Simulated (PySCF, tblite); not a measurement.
# C5H8O2Si: a rotation path, then NMR shifts on frames, part 2 of 2

tblite 0.8.0 and PySCF 2.14.0. Atoms count from 0. The steps go on from the part before.

## 5. Nuclear shieldings: image 5, PBE0/pcSseg-1

The job: settings as JSON, then the geometry in Å.

```
{"job": {"kind": "nmr", "xc": "PBE0", "basis": "pcSseg-1", "pop": false}, "charge": 0, "multiplicity": 1}
C      2.889600     0.951000     0.695200
C      1.909300    -0.058200     0.363500
C      1.109100    -0.904800     0.082700
C      0.049900    -1.826300    -0.271500
C     -1.284900    -1.116700    -0.422200
O     -2.296800    -1.668700    -0.763800
O     -1.228100     0.172600    -0.141800
Si    -2.493900     1.232200    -0.275000
H      3.609000     0.556400     1.411700
H      2.392300     1.818300     1.130700
H      3.420500     1.260900    -0.204600
H     -0.067400    -2.604300     0.489200
H      0.269100    -2.327800    -1.219100
H     -3.587200     0.796700     0.584600
H     -1.805800     2.421400     0.204000
H     -2.892400     1.306100    -1.675300
```

Level: GIAO PBE0/pcSseg-1 NMR shielding, non-relativistic, gas phase.

The program printed:

```text
coarse grid: 14192 points
cycle   1  E = -634.4480870930  dE =  1.274e+00  |g| = 9.720e-01  |ddm| = 4.055e+00
cycle   2  E = -634.1473424860  dE =  3.007e-01  |g| = 1.617e+00  |ddm| = 2.365e+00
cycle   3  E = -634.6117010853  dE = -4.644e-01  |g| = 2.775e-01  |ddm| = 1.700e+00
cycle   4  E = -634.6254233271  dE = -1.372e-02  |g| = 9.792e-02  |ddm| = 2.932e-01
cycle   5  E = -634.6269998229  dE = -1.576e-03  |g| = 2.677e-02  |ddm| = 7.310e-02
cycle   6  E = -634.6271446271  dE = -1.448e-04  |g| = 1.084e-02  |ddm| = 3.170e-02
cycle   7  E = -634.6271698495  dE = -2.522e-05  |g| = 3.645e-03  |ddm| = 9.402e-03
cycle   8  E = -634.6271728038  dE = -2.954e-06  |g| = 3.905e-04  |ddm| = 3.179e-03
final grid: 133360 points
cycle   9  E = -634.6951701808  dE = -1.761e-05  |g| = 1.173e-02  |ddm| = 3.801e-02
cycle  10  E = -634.6951325556  dE =  3.763e-05  |g| = 1.869e-02  |ddm| = 2.408e-02
cycle  11  E = -634.6951944581  dE = -6.190e-05  |g| = 2.741e-03  |ddm| = 1.598e-02
cycle  12  E = -634.6951958602  dE = -1.402e-06  |g| = 4.771e-04  |ddm| = 2.047e-03
cycle  13  E = -634.6951959025  dE = -4.230e-08  |g| = 1.173e-04  |ddm| = 4.430e-04
cycle  14  E = -634.6951959043  dE = -1.852e-09  |g| = 7.781e-05  |ddm| = 1.291e-04
cycle  15  E = -634.6951959057  dE = -1.395e-09  |g| = 1.277e-05  |ddm| = 6.206e-05
cycle  16  E = -634.6951959058  dE = -3.820e-11  |g| = 2.542e-06  |ddm| = 1.431e-05
converged SCF energy = -634.6951959058

GIAO shielding tensors (ppm)
atom      isotropic    diamagn.    paramagn.     s11        s22        s33       span
  0 C      181.966     253.077     -71.111    174.253    175.211    196.435     22.182
  1 C       98.149     266.803    -168.654     15.383     17.718    261.347    245.964
  2 C      107.968     265.611    -157.643     19.175     29.436    275.293    256.119
  3 C      157.944     258.614    -100.670    136.901    156.129    180.801     43.900
  4 C       11.190     249.717    -238.527    -87.657     46.944     74.282    161.938
  5 O     -114.419     401.079    -515.498   -373.903   -254.743    285.389    659.292
  6 O      139.982     404.015    -264.033     -2.962    196.646    226.262    229.224
  7 Si     388.891     881.368    -492.476    359.239    361.949    445.486     86.247
  8 H       29.695      26.594       3.101     24.491     27.689     36.906     12.415
  9 H       29.578      31.878      -2.300     24.231     28.557     35.947     11.716
 10 H       29.649      28.647       1.002     24.645     27.782     36.520     11.875
 11 H       28.472      29.305      -0.833     23.682     27.969     33.765     10.083
 12 H       28.466      29.540      -1.074     23.596     28.072     33.730     10.135
 13 H       26.707      29.585      -2.879     23.520     24.984     31.616      8.096
 14 H       27.074      31.190      -4.116     23.257     26.627     31.339      8.082
 15 H       26.789      29.826      -3.037     23.541     25.076     31.749      8.208
```

Wall time 21 s (1 thread of Arm Neoverse V2, shared host); peak memory 0.85 GiB.

This run: δ C4 175.7, C1 88.8, C2 79.0, C3 29.0, H13 5.01, H15 4.93 ppm.

## 6. Shielding tensors: image 6, PBE0/pcSseg-1

The job: settings as JSON, then the geometry in Å.

```
{"job": {"kind": "nmr", "xc": "PBE0", "basis": "pcSseg-1", "pop": false}, "charge": 0, "multiplicity": 1}
C      2.883900     0.932000     0.778200
C      1.909400    -0.062900     0.390500
C      1.114800    -0.898000     0.063600
C      0.062100    -1.808800    -0.336000
C     -1.290500    -1.118800    -0.370100
O     -2.335800    -1.704600    -0.465100
O     -1.206400     0.197400    -0.299500
Si    -2.494200     1.237900    -0.343200
H      3.641600     0.486100     1.421300
H      2.390400     1.741400     1.317300
H      3.368500     1.340000    -0.108500
H     -0.005400    -2.667600     0.337300
H      0.254800    -2.194900    -1.342800
H     -3.410400     0.925900     0.746200
H     -1.753100     2.475700    -0.153500
H     -3.137100     1.128100    -1.647100
```

With the program's defaults for keys left out, this is: GIAO PBE0/pcSseg-1 NMR shielding, non-relativistic, gas phase.

The program printed:

```text
coarse grid: 14192 points
cycle   1  E = -634.4485273179  dE =  1.274e+00  |g| = 9.716e-01  |ddm| = 4.052e+00
cycle   2  E = -634.1482150281  dE =  3.003e-01  |g| = 1.616e+00  |ddm| = 2.311e+00
cycle   3  E = -634.6119940546  dE = -4.638e-01  |g| = 2.772e-01  |ddm| = 1.646e+00
cycle   4  E = -634.6256825580  dE = -1.369e-02  |g| = 9.781e-02  |ddm| = 2.888e-01
cycle   5  E = -634.6272562321  dE = -1.574e-03  |g| = 2.681e-02  |ddm| = 7.315e-02
cycle   6  E = -634.6274014581  dE = -1.452e-04  |g| = 1.089e-02  |ddm| = 3.164e-02
cycle   7  E = -634.6274269073  dE = -2.545e-05  |g| = 3.633e-03  |ddm| = 9.417e-03
cycle   8  E = -634.6274298391  dE = -2.932e-06  |g| = 3.927e-04  |ddm| = 3.152e-03
final grid: 133360 points
cycle   9  E = -634.6952743462  dE = -1.750e-05  |g| = 1.170e-02  |ddm| = 3.852e-02
cycle  10  E = -634.6952370015  dE =  3.734e-05  |g| = 1.863e-02  |ddm| = 2.360e-02
cycle  11  E = -634.6952984250  dE = -6.142e-05  |g| = 2.723e-03  |ddm| = 1.554e-02
cycle  12  E = -634.6952998150  dE = -1.390e-06  |g| = 4.728e-04  |ddm| = 2.011e-03
cycle  13  E = -634.6952998564  dE = -4.148e-08  |g| = 1.166e-04  |ddm| = 4.395e-04
cycle  14  E = -634.6952998583  dE = -1.831e-09  |g| = 7.759e-05  |ddm| = 1.272e-04
cycle  15  E = -634.6952998597  dE = -1.394e-09  |g| = 1.224e-05  |ddm| = 6.164e-05
cycle  16  E = -634.6952998597  dE = -3.320e-11  |g| = 2.534e-06  |ddm| = 1.375e-05
converged SCF energy = -634.6952998597

GIAO shielding tensors (ppm)
atom      isotropic    diamagn.    paramagn.     s11        s22        s33       span
  0 C      181.985     253.059     -71.074    174.288    175.215    196.452     22.164
  1 C       98.372     266.751    -168.379     15.579     17.870    261.667    246.087
  2 C      107.979     265.641    -157.662     18.980     29.612    275.345    256.365
  3 C      157.713     258.006    -100.294    136.379    156.441    180.318     43.939
  4 C       11.225     249.720    -238.495    -87.668     47.086     74.258    161.926
  5 O     -115.927     401.019    -516.945   -376.299   -254.017    282.537    658.836
  6 O      141.520     404.053    -262.533     -1.913    197.490    228.982    230.895
  7 Si     388.895     881.350    -492.455    359.202    361.949    445.535     86.334
  8 H       29.705      26.463       3.242     24.469     27.714     36.932     12.463
  9 H       29.598      31.758      -2.160     24.314     28.502     35.979     11.665
 10 H       29.634      28.861       0.773     24.653     27.789     36.459     11.806
 11 H       28.523      29.406      -0.883     23.512     28.163     33.893     10.381
 12 H       28.418      29.384      -0.966     23.886     27.813     33.555      9.669
 13 H       26.709      29.807      -3.098     23.577     25.018     31.532      7.955
 14 H       27.075      31.182      -4.107     23.262     26.615     31.346      8.084
 15 H       26.786      29.563      -2.778     23.497     25.034     31.827      8.330
```

Wall time 21 s (1 thread of Arm Neoverse V2, shared host); peak memory 0.85 GiB.

Key values: δ C4 175.7, C1 88.6, C2 78.9, C3 29.2, H13 5.01, H15 4.93 ppm.

## 7. Nuclear shieldings: image 8, PBE0/pcSseg-1

The job: settings as JSON, then the geometry in Å.

```
{"job": {"kind": "nmr", "xc": "PBE0", "basis": "pcSseg-1", "pop": false}, "charge": 0, "multiplicity": 1}
C      3.030400     0.808500     0.957700
C      1.986100    -0.062300     0.465500
C      1.137900    -0.799200     0.049600
C      0.083100    -1.661300    -0.446400
C     -1.282400    -1.018900    -0.296100
O     -2.267000    -1.612300     0.055700
O     -1.298700     0.264600    -0.611000
Si    -2.679900     1.184700    -0.508800
H      3.815600     0.219600     1.430500
H      2.620500     1.504300     1.688800
H      3.461000     1.374900     0.132600
H      0.078500    -2.618400     0.081200
H      0.241400    -1.849900    -1.514000
H     -3.160800     1.171300     0.866800
H     -2.100700     2.451700    -0.928800
H     -3.672700     0.651900    -1.434800
```

Level: GIAO PBE0/pcSseg-1 NMR shielding, non-relativistic, gas phase.

The program printed:

```text
coarse grid: 14192 points
cycle   1  E = -634.4517470287  dE =  1.266e+00  |g| = 9.673e-01  |ddm| = 4.082e+00
cycle   2  E = -634.1500182921  dE =  3.017e-01  |g| = 1.615e+00  |ddm| = 1.983e+00
cycle   3  E = -634.6134564774  dE = -4.634e-01  |g| = 2.776e-01  |ddm| = 1.342e+00
cycle   4  E = -634.6271983561  dE = -1.374e-02  |g| = 9.722e-02  |ddm| = 2.639e-01
cycle   5  E = -634.6287581605  dE = -1.560e-03  |g| = 2.699e-02  |ddm| = 7.318e-02
cycle   6  E = -634.6289055813  dE = -1.474e-04  |g| = 1.103e-02  |ddm| = 3.036e-02
cycle   7  E = -634.6289318073  dE = -2.623e-05  |g| = 3.598e-03  |ddm| = 9.421e-03
cycle   8  E = -634.6289346691  dE = -2.862e-06  |g| = 4.095e-04  |ddm| = 3.040e-03
final grid: 133360 points
cycle   9  E = -634.6973114308  dE = -1.783e-05  |g| = 1.174e-02  |ddm| = 3.852e-02
cycle  10  E = -634.6972738696  dE =  3.756e-05  |g| = 1.868e-02  |ddm| = 2.140e-02
cycle  11  E = -634.6973356481  dE = -6.178e-05  |g| = 2.720e-03  |ddm| = 1.335e-02
cycle  12  E = -634.6973370428  dE = -1.395e-06  |g| = 4.802e-04  |ddm| = 1.952e-03
cycle  13  E = -634.6973370862  dE = -4.339e-08  |g| = 1.161e-04  |ddm| = 4.347e-04
cycle  14  E = -634.6973370880  dE = -1.853e-09  |g| = 7.720e-05  |ddm| = 1.274e-04
cycle  15  E = -634.6973370894  dE = -1.357e-09  |g| = 1.215e-05  |ddm| = 6.044e-05
cycle  16  E = -634.6973370894  dE = -3.160e-11  |g| = 2.422e-06  |ddm| = 1.170e-05
converged SCF energy = -634.6973370894

GIAO shielding tensors (ppm)
atom      isotropic    diamagn.    paramagn.     s11        s22        s33       span
  0 C      182.191     253.600     -71.409    174.666    175.180    196.726     22.061
  1 C      100.099     266.863    -166.764     16.563     19.129    264.603    248.040
  2 C      108.641     265.240    -156.599     20.280     30.001    275.642    255.362
  3 C      156.709     252.866     -96.158    135.796    155.269    179.061     43.265
  4 C       10.585     250.410    -239.825    -87.464     44.362     74.856    162.321
  5 O     -127.644     400.776    -528.420   -386.747   -255.218    259.031    645.778
  6 O      147.396     402.874    -255.478     -1.450    208.108    235.531    236.981
  7 Si     388.211     880.943    -492.732    358.538    361.103    444.991     86.452
  8 H       29.713      26.418       3.295     24.486     27.790     36.864     12.378
  9 H       29.715      31.514      -1.799     24.515     28.351     36.278     11.763
 10 H       29.665      29.317       0.348     24.604     27.927     36.465     11.862
 11 H       28.495      29.168      -0.673     23.469     28.222     33.794     10.325
 12 H       28.322      28.969      -0.648     24.675     27.348     32.942      8.267
 13 H       26.753      30.047      -3.294     23.581     25.203     31.474      7.894
 14 H       27.124      30.629      -3.505     23.499     26.297     31.575      8.076
 15 H       26.782      28.917      -2.135     23.484     25.031     31.831      8.347
```

Run time: 21 s. Hardware: 1 thread of Arm Neoverse V2, shared host; peak memory 0.94 GiB.

This run: δ C4 176.3, C1 86.8, C2 78.3, C3 30.2, H13 4.96, H15 4.94 ppm.

## 8. Comparing the runs: NMR shifts

Shifts (ppm) of some atoms, chosen among heavy atoms and hydrogens apart, with basis size and wall time:

```csv
frame,C4,C1,C3,H12,H9,O5,O6,functions,time
image 0,174.7,86.7,30.3,3.17,1.98,458.5,187.1,183,21 s
image 2,176.0,86.9,30.4,3.15,2.03,464.8,186.3,183,21 s
image 5,175.7,88.8,29.0,3.25,2.14,450.5,196.1,183,21 s
image 6,175.7,88.6,29.2,3.30,2.12,452.0,194.6,183,21 s
image 8,176.3,86.8,30.2,3.40,2.00,463.7,188.7,183,21 s
```

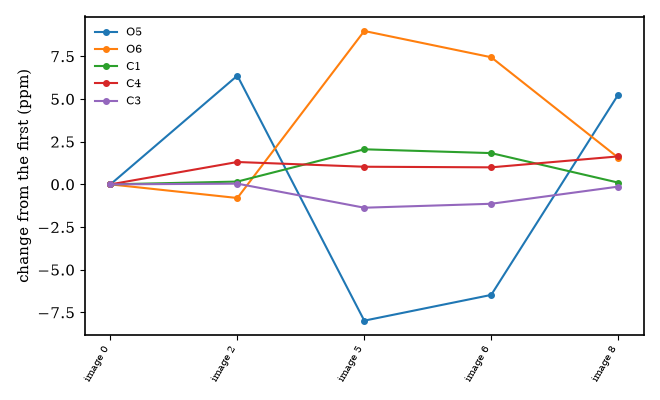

How five of the tabulated atoms move from run to run.

## 9. What came out

The summary covers parts 1 to 2.

| quantity | value |
| --- | --- |
| barrier | 0.026 eV (0.6 kcal/mol) at image 5 |
| end to end (GFN2-xTB) | 0.007 eV |
| 13C shifts against TMS (PBE0/pcSseg-1, image 0) | 174.7, 86.7, 78.4, 30.3, 4.8 ppm |
| 1H shifts against TMS (PBE0/pcSseg-1, image 0) | 4.92, 4.91, 4.54, 3.34, 3.17, 2.04, 2.03, 1.98 ppm |
| 17O shifts against H2O (PBE0/pcSseg-1, image 0) | 458.5, 187.1 ppm |
| 29Si shifts against TMS (PBE0/pcSseg-1, image 0) | -38.8 ppm |
| range of the shift of O5 | 450.5 to 464.8 ppm |

**Reading.** Along the band the dihedral turns by 123°, and the top (dihedral -3°) lies 0.6 kcal/mol above the start (GFN2-xTB, rough), so at room temperature this motion is fast. Ends this close can change order at a higher level. The top was not checked by a frequency run. Shifts at one fixed geometry are not the observed spectrum, which averages over the motion. In the first frame run (image 0): The widest tensor belongs to O5: span 626 ppm, with a paramagnetic part of -525 ppm. Across the 5 runs the shift of O5 moves most, between 450.5 (image 5) and 464.8 ppm (image 2).
